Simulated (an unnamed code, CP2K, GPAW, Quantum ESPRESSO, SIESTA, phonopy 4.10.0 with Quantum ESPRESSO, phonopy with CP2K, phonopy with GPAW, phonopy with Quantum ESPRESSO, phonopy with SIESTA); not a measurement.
# KSrCl3 (Pm-3m): modes at Γ in several programs, part 2 of 4

Wanted: relaxed cell and Γ modes of KSrCl3 (Pm-3m), from more than one program.

unnamed code; DFT PBEsol, scalar-relativistic, plane waves, PAW (first level; the others are named where they enter).

So far. Step 4 (Relaxing the cell and atoms): Little changed from the start: no atom moved by 0.005 Å and no cell edge by 0.1 %. Step 5 (Tight relaxation): The pressure is down to 4.9e-5 GPa, small enough for phonons.

The structure was built from a prototype and need not be the compound's stable phase.

### Step 6. Linear response in the unnamed code

Linear response needs no supercell and no finite shift, so it serves as the reference. The response to a field is asked too, for the Born charges and infrared strengths.

The input, input.yaml:

```yaml
crystal:
  lattice:
    - [5.5843967303, 0.0, 0.0]
    - [0.0, 5.5843967303, 0.0]
    - [0.0, 0.0, 5.5843967303]
  atoms:
    - { symbol: K, position: [0.0, 0.0, 0.0] }
    - { symbol: Sr, position: [0.5, 0.5, 0.5] }
    - { symbol: Cl, position: [0.5, 0.5, 0.0] }
    - { symbol: Cl, position: [0.5, 0.0, 0.5] }
    - { symbol: Cl, position: [0.0, 0.5, 0.5] }
kpoints:
  mp_grid: { grid: [4, 4, 4] }
hamiltonian:
  xc: pbesol
scf:
  occupations: { method: fixed }
output:
  eigenvalues: true
phonons:
  method: dfpt
  dielectric: true
  rigid_motions: translations
```

Command:

```sh
$ dft run input.yaml --threads 2 --pin off --max-ram 5120MiB --backend cpu --events-out ev --progress --plain --runs-dir out
```

Numbers of over 12 decimals in the logs are rounded to 6 here.

The program printed:

```text
[...]
Crystal: 5 atoms, lattice volume = 174.152 Å³
Basis set: ecut = 420 eV, 3407 PW (Γ), exchange–correlation on 80×80×80 points (8 copies of the dense FFT grid, shifted against one another)
Bands: 25, of which v1, the nominal top of the filled ones, is band 20 counted from 1 (19 counted from 0)
Symmetry: 48 space group operations
k-points: 30 of 64 (irreducible under 2 space group operations, time reversal used)
[...]
SCF iter   1: F=—  HF=-8201.567302 eV  |F-HF|=—  |Δ(HF+E_count)|=         —  Δρ=2.91e-3  dr2=2.15e-2  ethr=1.77e-3  ⟨swp⟩=6.1  Hψ=3767  notcnv=0  defer=69
[...]
SCF iter   8: F=-8201.561827 eV  HF=-8201.561827 eV  |F-HF|=1.82e-12  |Δ(HF+E_count)|=  2.04e-10  Δρ=3.79e-8  dr2=2.52e-12  ethr=1.00e-12  ⟨swp⟩=6.1  Hψ=3532  notcnv=0
SCF 1 converged in 8 iterations: F = -8201.561827 eV  dr2 = 2.52e-12
[...]
DFPT response loops at Γ: preconditioner auto → none (the input reference at scf.mixing.eps_inf says where Resta's filter doesn't serve); β = 0.50; Broyden in place of MSR1
── the response to a field inside a basis, on 4×4×4 k-points: an SCF that follows is theirs, and a resumed run solves both again ──
Bands: 21, of which v1, the nominal top of the filled ones, is band 20 counted from 1 (19 counted from 0)
k-points: 4 of 64
[...]
Eigensolver: Dense (4 Hₖ)
SCF iter   1: F=—  HF=-8201.555427 eV  |F-HF|=—  |Δ(HF+E_count)|=         —  Δρ=9.09e-5  dr2=2.77e-6  ethr=1.00e-1
[...]
SCF iter   3: F=-8201.555430 eV  HF=-8201.555430 eV  |F-HF|=8.15e-10  |Δ(HF+E_count)|=   1.08e-6  Δρ=1.22e-6  dr2=2.51e-9  ethr=1.99e-9
SCF 1 converged in 3 iterations: F = -8201.555430 eV  dr2 = 2.51e-9
[...]
SCF converged after 8 iterations
Free energy (F): -8201.561827 eV
[...]
Internal energy: -8201.561827 eV  (E = F + TS)
E sigma→0 (E₀):  -8201.561827 eV
Fermi energy:    0.786885 eV
[...]
--- Band table (eV; the first three rows and the last of 30) ---
  k-point 0: bands = [... 16 lower, 0.3460, 0.5737, 0.5737, 0.5737, 5.2471, 6.7535, 6.7535, 6.7535, ... 1 higher]
  k-point 1: bands = [... 16 lower, 0.2402, 0.2922, 0.5269, 0.5269, 5.8082, 6.8604, 7.2698, 7.2698, ... 1 higher]
  k-point 2: bands = [... 16 lower, 0.0625, 0.2402, 0.5030, 0.5030, 6.9002, 6.9871, 7.1330, 7.9915, ... 1 higher]
  k-point 29: bands = [... 16 lower, -0.5876, 0.7869, 0.7869, 0.7869, 6.8585, 8.0460, 8.0460, 8.0460, ... 1 higher]
--- Phonons (Γ-DFPT): 4 representative perturbations + reference, on 30 of 64 k-points (Σ response iterations 12) ---
  k mesh reduced under 2 symmetry operations, with k and −k counted as one. Each operation leaves every solved perturbation unchanged. A smaller set is not considered because the run solves the response to a homogeneous field
  ASR residual: 1.119e-4 → 0.000e0 eV/Å²; symmetrization residual: 7.496e-6 eV/Å²
  ASR residual per site (eV/Å²): 2.91e-5 1.12e-4 5.96e-5 5.96e-5 5.96e-5
  Γ frequencies (cm⁻¹): -65.75 -65.75 -65.75 -33.55 -33.55 -33.55 0.00 0.00 0.00 75.98 75.98 75.98 250.12 250.12 250.12
  ε∞ (high-frequency dielectric tensor):
        2.457967     0.000000     0.000000
        0.000000     2.457967     0.000000
        0.000000     0.000000     2.457967
  softest optical mode at Γ: -65.75 cm⁻¹; the repairs (sum rule, projections) moved no ω² at Γ by more than (1.15 cm⁻¹)²
  Born effective charges Z* (e; rows j = field, columns β = displacement):
    site 0:
         1.27131    0.00000    0.00000
        -0.00000    1.27131    0.00000
         0.00000    0.00000    1.27131
    site 1:
         2.38177    0.00000    0.00000
        -0.00000    2.38177    0.00000
         0.00000    0.00000    2.38177
    site 2:
        -0.86637    0.00000    0.00000
        -0.00000   -0.86637    0.00000
         0.00000    0.00000   -1.92033
    site 3:
        -0.86637    0.00000   -0.00000
         0.00000   -1.92033   -0.00000
         0.00000    0.00000   -0.86637
    site 4:
        -1.92033   -0.00000    0.00000
        -0.00000   -0.86637    0.00000
         0.00000    0.00000   -0.86637
  Z* charge neutrality: 1.360e-2 e pre-enforcement
  solved inside a basis spanned on kpoints, on 4×4×4 k-points, its susceptibility summed on 8×8×8: ε∞ is read to err by 6.3e-3, Z* by 1.7e-2 e (field_mesh: kpoints solves on kpoints); Z* is corrected for what the basis lacks
  optical modes at Γ without the LO–TO term, one row a degenerate level:
      ω (cm⁻¹)  modes    IR ((D/Å)²/amu)
        -65.75      3             6.0080
        -33.55      3             0.0000
         75.98      3             0.8887
        250.12      3            10.5761
  optical modes at Γ + LO–TO along q̂ = [1.0000, 0.0000, 0.0000]:
      ω (cm⁻¹)  modes    IR ((D/Å)²/amu)
        -65.75      2             4.0053
        -33.55      3             0.0000
         41.42      1             0.5454
         75.98      2             0.5925
         92.09      1             0.7477
        250.12      2             7.0507
        287.81      1             4.5312
  optical modes at Γ + LO–TO along q̂ = [0.0000, 1.0000, 0.0000]:
      ω (cm⁻¹)  modes    IR ((D/Å)²/amu)
        -65.75      2             4.0053
        -33.55      3             0.0000
         41.42      1             0.5454
         75.98      2             0.5925
         92.09      1             0.7477
        250.12      2             7.0507
        287.81      1             4.5312
  optical modes at Γ + LO–TO along q̂ = [0.0000, 0.0000, 1.0000]:
      ω (cm⁻¹)  modes    IR ((D/Å)²/amu)
        -65.75      2             4.0053
        -33.55      3             0.0000
         41.42      1             0.5454
         75.98      2             0.5925
         92.09      1             0.7477
        250.12      2             7.0507
        287.81      1             4.5312
```

Run time: 59 s. Hardware: 2 threads of Arm Neoverse V1, shared host; peak memory 0.9 GiB.

Numbers from this step:

```yaml
sum_rule_residual_before_enforcement: 1.12e-4 eV/Å²
miss_of_the_charge_sum_rule: 0.01360 e
estimated_error_of_the_dielectric_tensor: 0.006270
estimated_error_of_the_born_charges: 0.01723 e
highest_optical_zone_centre_mode_no_lo_to_term: 250.1 cm⁻¹
lowest_optical_zone_centre_mode: -65.75 cm⁻¹
mean_high_frequency_dielectric_constant: 2.458
largest_born_charge_in_size_third_of_the_trace: 2.382 e
highest_mode_moved_by_the_lo_to_term: 287.8 cm⁻¹
```

No LO-TO term; unit eigenvectors of the mass-weighted matrix. Modes at Γ, with each element's share of the kinetic energy (negative means imaginary):

```
mode  frequency (cm⁻¹)  symmetry  K %  Sr %  Cl %
   1             -65.8       T1u   68     0    32
   2             -65.8       T1u   68     0    32
   3             -65.8       T1u   68     0    32
   4             -33.5       T2u    0     0   100
   5             -33.5       T2u    0     0   100
   6             -33.5       T2u    0     0   100
   7               0.0       T1u   17    38    46
   8               0.0       T1u   17    38    46
   9               0.0       T1u   17    38    46
  10              76.0       T1u   15    39    45
  11              76.0       T1u   15    39    45
  12              76.0       T1u   15    39    45
  13             250.1       T1u    0    23    77
  14             250.1       T1u    0    23    77
  15             250.1       T1u    0    23    77
```

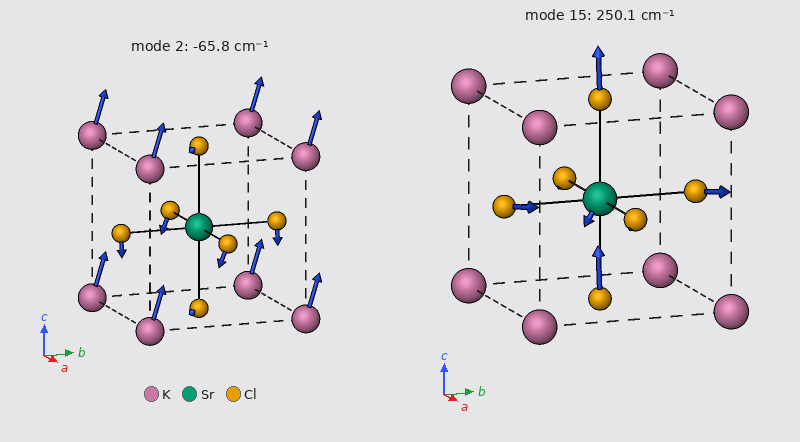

Displacement patterns of modes 2 and 15 at Γ; arrows are exaggerated. Some periodic images of atoms are drawn too.

Transverse modes; imaginary modes left out. Infrared lines, with heights relative to the strongest:

```
position (cm⁻¹)  label  IR intensity ((D/Å)²/amu), degenerate modes summed, relative
             76    T1u                                                           8.4
            250    T1u                                                           100
```

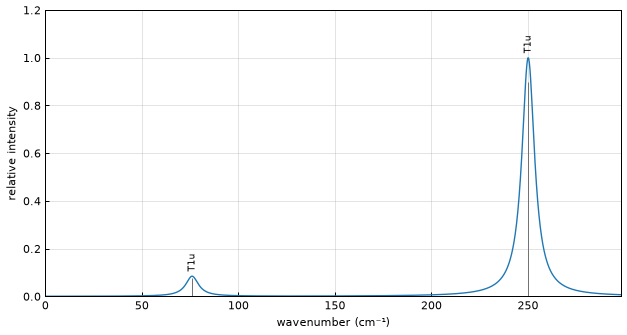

The infrared spectrum, broadened with Lorentzians of width 8 cm⁻¹; bars mark the lines.

The lowest optical mode at Γ is imaginary, 66i cm⁻¹.

### Step 7. Displaced cells, Quantum ESPRESSO PBEsol

At the zone centre all cells move alike, so single atoms of the unit cell are moved, by 0.02 Å along the few directions that symmetry leaves unlike. Plane waves with PseudoDojo NC potentials: the basis doesn't move with the atoms and converges with the cutoff.

This step: DFT PBEsol, scalar-relativistic, plane waves, PseudoDojo norm-conserving pseudopotentials (Quantum ESPRESSO 7.5).

The input, forces.py:

```python
import os
import numpy as np
from ase.io import read, write
from ase.calculators.espresso import Espresso, EspressoProfile
from glob import glob

def calculator(label):
    return Espresso(profile=EspressoProfile(command='mpirun -n 2 pw.x -nk 2', pseudo_dir=os.path.abspath('pseudo')), directory=label,
                    pseudopotentials={'K': 'K.upf', 'Sr': 'Sr.upf', 'Cl': 'Cl.upf'}, kpts=(4, 4, 4),
                    input_data=dict(ecutwfc=66.0, ecutrho=264.0, occupations='smearing', smearing='gaussian', degauss=0.002, conv_thr=1e-10,
                                    mixing_beta=0.7, electron_maxstep=200, tprnfor=True, tstress=False))

forces = []
for name in sorted(glob('POSCAR-*')):
    atoms = read(name, format='vasp')
    atoms.calc = calculator(name.replace('POSCAR', 'disp'))
    forces.append(atoms.get_forces())
    print(name, 'energy', round(atoms.get_potential_energy(), 6), 'eV  largest force', round(float(abs(forces[-1]).max()), 5), 'eV/A', flush=True)
np.save('forces.npy', np.array(forces))
```

The input, POSCAR:

```
K  Sr Cl
 1.0000000000000000
     5.5843967302675024    0.0000000000000000    0.0000000000000000
     0.0000000000000000    5.5843967302675024    0.0000000000000000
     0.0000000000000000    0.0000000000000000    5.5843967302675024
 K   Sr  Cl 
   1   1   3
Direct
  0.0000000000000000  0.0000000000000000 -0.0000000000000000
  0.5000000000000000  0.5000000000000000  0.5000000000000000
  0.5000000000000000  0.5000000000000000  0.0000000000000000
  0.5000000000000000 -0.0000000000000000  0.5000000000000000
 -0.0000000000000000  0.5000000000000000  0.5000000000000000
```

The input, displace.py:

```python
import phonopy
from phonopy.interface.calculator import read_crystal_structure, write_supercells_with_displacements

cell, info = read_crystal_structure('POSCAR', interface_mode='vasp')
ph = phonopy.Phonopy(cell, supercell_matrix=[1, 1, 1], primitive_matrix='P')
ph.generate_displacements(distance=0.02)
write_supercells_with_displacements('vasp', ph.supercell, ph.supercells_with_displacements)
ph.save('phonopy_disp.yaml')
print(len(ph.supercells_with_displacements), 'displaced supercells of', len(ph.supercell), 'atoms')
```

Command:

```sh
$ python displace.py
$ python forces.py
```

The program printed:

```text
POSCAR-001 energy -3093.195444 eV  largest force 0.00669 eV/A
POSCAR-002 energy -3093.19431 eV  largest force 0.10756 eV/A
POSCAR-003 energy -3093.194755 eV  largest force 0.08902 eV/A
```

The largest force components lie between 0.0067 and 0.11 eV/Å.

### Step 8. From forces to phonons, Quantum ESPRESSO PBEsol

Forces over shifts give the constants, symmetry fills in the rest, and the drift of the forces is removed so that the acoustic modes vanish at Γ.

The input, phonons.py:

```python
import numpy as np
import phonopy

ph = phonopy.load('phonopy_disp.yaml', produce_fc=False, is_nac=False)
f = np.load('forces.npy')
ph.forces = f - f.mean(axis=1, keepdims=True)
ph.produce_force_constants()
ph.symmetrize_force_constants()
ph.run_qpoints([[0, 0, 0]])
print('THz', np.round(ph.qpoints.frequencies[0], 3))
ph.set_irreps([0, 0, 0], degeneracy_tolerance=0.05)
ph.show_irreps()
```

Command:

```sh
$ python phonons.py
```

The program printed:

```text
THz [-1.975 -1.975 -1.975 -1.005 -1.005 -1.005 -0.     0.     0.     2.28
  2.28   2.28   7.501  7.501  7.501]

-------------------------------
  Irreducible representations
-------------------------------
q-point: [0. 0. 0.]
Point group: m-3m
Point group at q-point: m-3m

Original rotation matrices:

     1         2         3         4         5         6
 --------  --------  --------  --------  --------  --------
  1  0  0  -1  0  0   0 -1  0   0  1  0  -1  0  0   1  0  0
  0  1  0   0 -1  0   1  0  0  -1  0  0   0 -1  0   0  1  0
  0  0  1   0  0 -1   0  0  1   0  0 -1   0  0  1   0  0 -1

     7         8         9        10        11        12
 --------  --------  --------  --------  --------  --------
  0  1  0   0 -1  0   1  0  0  -1  0  0   0 -1  0   0  1  0
 -1  0  0   1  0  0   0 -1  0   0  1  0  -1  0  0   1  0  0
  0  0  1   0  0 -1   0  0 -1   0  0  1   0  0 -1   0  0  1

    13        14        15        16        17        18
 --------  --------  --------  --------  --------  --------
 -1  0  0   1  0  0   0  1  0   0 -1  0   0  0  1   0  0 -1
  0  1  0   0 -1  0   1  0  0  -1  0  0   1  0  0  -1  0  0
  0  0 -1   0  0  1   0  0 -1   0  0  1   0  1  0   0 -1  0

    19        20        21        22        23        24
 --------  --------  --------  --------  --------  --------
  0  0  1   0  0 -1   0  0  1   0  0 -1   0  0  1   0  0 -1
  0 -1  0   0  1  0  -1  0  0   1  0  0   0  1  0   0 -1  0
  1  0  0  -1  0  0   0 -1  0   0  1  0  -1  0  0   1  0  0

    25        26        27        28        29        30
 --------  --------  --------  --------  --------  --------
  0  0 -1   0  0  1   0  0 -1   0  0  1   0  0 -1   0  0  1
  1  0  0  -1  0  0   0 -1  0   0  1  0  -1  0  0   1  0  0
  0 -1  0   0  1  0  -1  0  0   1  0  0   0  1  0   0 -1  0

    31        32        33        34        35        36
 --------  --------  --------  --------  --------  --------
  0  0 -1   0  0  1   0  1  0   0 -1  0   1  0  0  -1  0  0
[...]
37        38        39        40        41        42
 --------  --------  --------  --------  --------  --------
[...]
43        44        45        46        47        48
 --------  --------  --------  --------  --------  --------
[...]
Transformation matrix:

 1.000  0.000  0.000
 0.000  1.000  0.000
 0.000  0.000  1.000

Rotation matrices after transformation matrix:

     E         i        C4        S4       C4^2       sgh
 --------  --------  --------  --------  --------  --------
[...]
C4        S4       C4^2       sgh       C2        sgd
 --------  --------  --------  --------  --------  --------
[...]
C4^2       sgh       C2        sgd       C3        S6
 --------  --------  --------  --------  --------  --------
[...]
C2        sgd       C3        S6        C4        S4
 --------  --------  --------  --------  --------  --------
[...]
C3        S6        C2        sgd       C3        S6
 --------  --------  --------  --------  --------  --------
[...]
C4        S4        C3        S6        C4        S4
 --------  --------  --------  --------  --------  --------
[...]
0  1  0   0 -1  0   0  0  1   0  0 -1   0  0  1   0  0 -1
  1  0  0  -1  0  0   1  0  0  -1  0  0   0 -1  0   0  1  0

    C3        S6        C2        sgd       C3        S6
 --------  --------  --------  --------  --------  --------
  0 -1  0   0  1  0  -1  0  0   1  0  0   0 -1  0   0  1  0
  0  0  1   0  0 -1   0  0  1   0  0 -1   0  0 -1   0  0  1
 -1  0  0   1  0  0   0  1  0   0 -1  0   1  0  0  -1  0  0

    C2        sgd       C3        S6        C4        S4
 --------  --------  --------  --------  --------  --------
 -1  0  0   1  0  0   0  1  0   0 -1  0   1  0  0  -1  0  0
  0  0 -1   0  0  1   0  0 -1   0  0  1   0  0 -1   0  0  1
  0 -1  0   0  1  0  -1  0  0   1  0  0   0  1  0   0 -1  0

Character table:

  1 (  -1.975): T1u
    ( 3,   0.0) ( 3, 180.0) ( 1,   0.0) ( 1, 180.0) ( 1, 180.0) ( 1,   0.0)
    ( 1,   0.0) ( 1, 180.0) ( 1, 180.0) ( 1,   0.0) ( 1, 180.0) ( 1,   0.0)
    ( 1, 180.0) ( 1,   0.0) ( 1, 180.0) ( 1,   0.0) ( 0,   0.0) ( 0,   0.0)
    ( 1, 180.0) ( 1,   0.0) ( 0,   0.0) ( 0,   0.0) ( 1,   0.0) ( 1, 180.0)
    ( 0,   0.0) ( 0,   0.0) ( 1, 180.0) ( 1,   0.0) ( 0,   0.0) ( 0,   0.0)
    ( 1,   0.0) ( 1, 180.0) ( 0,   0.0) ( 0,   0.0) ( 1,   0.0) ( 1, 180.0)
    ( 0,   0.0) ( 0,   0.0) ( 1, 180.0) ( 1,   0.0) ( 0,   0.0) ( 0,   0.0)
    ( 1, 180.0) ( 1,   0.0) ( 0,   0.0) ( 0,   0.0) ( 1,   0.0) ( 1, 180.0)

  4 (  -1.005): T2u
    ( 3,   0.0) ( 3, 180.0) ( 1, 180.0) ( 1,   0.0) ( 1, 180.0) ( 1,   0.0)
    ( 1, 180.0) ( 1,   0.0) ( 1, 180.0) ( 1,   0.0) ( 1,   0.0) ( 1, 180.0)
    ( 1, 180.0) ( 1,   0.0) ( 1,   0.0) ( 1, 180.0) ( 0,   0.0) ( 0,   0.0)
    ( 1,   0.0) ( 1, 180.0) ( 0,   0.0) ( 0,   0.0) ( 1, 180.0) ( 1,   0.0)
    ( 0,   0.0) ( 0,   0.0) ( 1,   0.0) ( 1, 180.0) ( 0,   0.0) ( 0,   0.0)
    ( 1, 180.0) ( 1,   0.0) ( 0,   0.0) ( 0,   0.0) ( 1, 180.0) ( 1,   0.0)
    ( 0,   0.0) ( 0,   0.0) ( 1,   0.0) ( 1, 180.0) ( 0,   0.0) ( 0,   0.0)
    ( 1,   0.0) ( 1, 180.0) ( 0,   0.0) ( 0,   0.0) ( 1, 180.0) ( 1,   0.0)

  7 (  -0.000): T1u
[...]
10 (   2.280): T1u
[...]
13 (   7.501): T1u
    ( 3,   0.0) ( 3, 180.0) ( 1,   0.0) ( 1, 180.0) ( 1, 180.0) ( 1,   0.0)
    ( 1,   0.0) ( 1, 180.0) ( 1, 180.0) ( 1,   0.0) ( 1, 180.0) ( 1,   0.0)
    ( 1, 180.0) ( 1,   0.0) ( 1, 180.0) ( 1,   0.0) ( 0,   0.0) ( 0,   0.0)
    ( 1, 180.0) ( 1,   0.0) ( 0,   0.0) ( 0,   0.0) ( 1,   0.0) ( 1, 180.0)
    ( 0,   0.0) ( 0,   0.0) ( 1, 180.0) ( 1,   0.0) ( 0,   0.0) ( 0,   0.0)
    ( 1,   0.0) ( 1, 180.0) ( 0,   0.0) ( 0,   0.0) ( 1,   0.0) ( 1, 180.0)
    ( 0,   0.0) ( 0,   0.0) ( 1, 180.0) ( 1,   0.0) ( 0,   0.0) ( 0,   0.0)
    ( 1, 180.0) ( 1,   0.0) ( 0,   0.0) ( 0,   0.0) ( 1,   0.0) ( 1, 180.0)
```

Numbers from this step:

- highest optical zone-centre mode (no LO-TO term): 250.2 cm⁻¹
- lowest optical zone-centre mode: -65.88 cm⁻¹

No LO-TO term; unit eigenvectors of the mass-weighted matrix. Modes at Γ, with each element's share of the kinetic energy (negative means imaginary):

```
mode  frequency (cm⁻¹)  symmetry  K %  Sr %  Cl %
   1             -65.9       T1u   68     0    32
   2             -65.9       T1u   68     0    32
   3             -65.9       T1u   68     0    32
   4             -33.5       T2u    0     0   100
   5             -33.5       T2u    0     0   100
   6             -33.5       T2u    0     0   100
   7               0.0       T1u   17    38    46
   8               0.0       T1u   17    38    46
   9               0.0       T1u   17    38    46
  10              76.0       T1u   15    39    45
  11              76.0       T1u   15    39    45
  12              76.0       T1u   15    39    45
  13             250.2       T1u    0    23    77
  14             250.2       T1u    0    23    77
  15             250.2       T1u    0    23    77
```

The highest optical mode goes from 250.1 cm⁻¹ in the first level to 250.2 cm⁻¹ in the same cell.

### Step 9. Side by side: unnamed-code PBEsol and Quantum ESPRESSO PBEsol PseudoDojo 66

Modes are matched by rank at each shared wavevector, so modes of unlike symmetry can be paired where their order differs.

Numbers from this step:

| Quantity | Value |
| --- | --- |
| root-mean-square difference | 0.08 cm⁻¹ |
| largest difference | 0.13 cm⁻¹ |

Mode numbers are those of the first run; the acoustic modes at Γ are left out. Frequencies side by side, by row:

```csv
q (reciprocal lattice),mode,unnamed-code PBEsol (cm⁻¹),Quantum ESPRESSO PBEsol PseudoDojo 66 (cm⁻¹)
0 0 0,1,-65.75,-65.88
0 0 0,2,-65.75,-65.88
0 0 0,3,-65.75,-65.88
0 0 0,4,-33.55,-33.54
0 0 0,5,-33.55,-33.54
0 0 0,6,-33.55,-33.54
0 0 0,10,75.98,76.04
0 0 0,11,75.98,76.04
0 0 0,12,75.98,76.04
0 0 0,13,250.1,250.2
0 0 0,14,250.1,250.2
0 0 0,15,250.1,250.2
```

The largest difference on the solved modes is 0.13 cm⁻¹, 0.052 % of the first level's highest frequency.

(Part 2 of 4 ends here.)

[Host names and launcher messages were left out of these logs when they were recorded.]

[Logs are printed without paths, hosts, clocks, repeated set-up lines and the standing remarks that a program may print on its own settings, such as how far it seeks lower states.]

[Hosts, paths, dates, database ids (printed as entryN), source tags and the programs' standing remarks are cut or masked in the printed files.]
